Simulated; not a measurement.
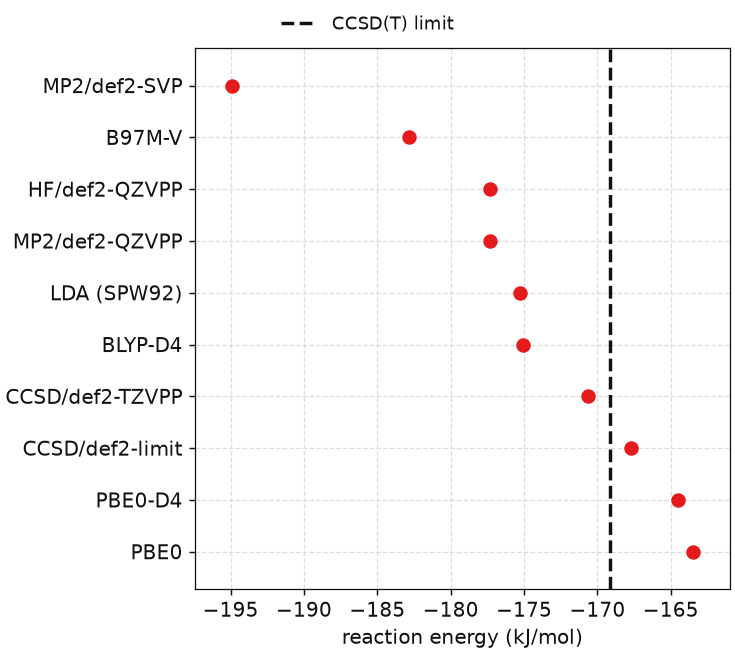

Electronic reaction energy of AlBH₄O ([BH2][AlH][OH]) + GeH₃OF ([OH][GeH2][F]) → BGeH₄OF (B[O][GeH2][F]) + AlH₃O ([OH][AlH2]) (SMILES in brackets) at several levels (functionals in def2-TZVPP unless a basis is named), isolated molecules at PBE0-D4 triple-zeta geometries, minima by their frequencies, no zero-point or thermal terms. The line is frozen-core CCSD(T) at the basis limit (MP2 extrapolated from triple and quadruple zeta, plus CCSD(T) less MP2 in a smaller set). No dispersion term is added to PBE0. The distance of MP2/def2-SVP, MP2/def2-QZVPP and CCSD/def2-TZVPP to the limit includes basis error.

What do zero-point energy and temperature add?

Zero-point change −2.6 kJ/mol; at 298.15 K and 1 bar the CCSD(T) limit plus thermal terms gives an enthalpy of reaction of −172.8 and a free energy of −170.0 kJ/mol (harmonic PBE0-D4 modes, ideal gas).

Give the values.

```csv
level,kJ/mol,less CCSD(T) limit
MP2/def2-SVP,−194.9,−25.8
B97M-V,−182.9,−13.7
HF/def2-QZVPP,−177.3,−8.2
MP2/def2-QZVPP,−177.3,−8.2
LDA (SPW92),−175.3,−6.1
BLYP-D4,−175.1,−5.9
CCSD/def2-TZVPP,−170.6,−1.5
CCSD/def2-limit,−167.7,1.4
PBE0-D4,−164.5,4.6
PBE0,−163.5,5.6
CCSD(T) limit,−169.1,0.0
```

Caveats: no scalar relativity up to krypton; outer-core shells are correlated without core-valence functions, which makes the correlated values less sure; one conformer of each flexible molecule.
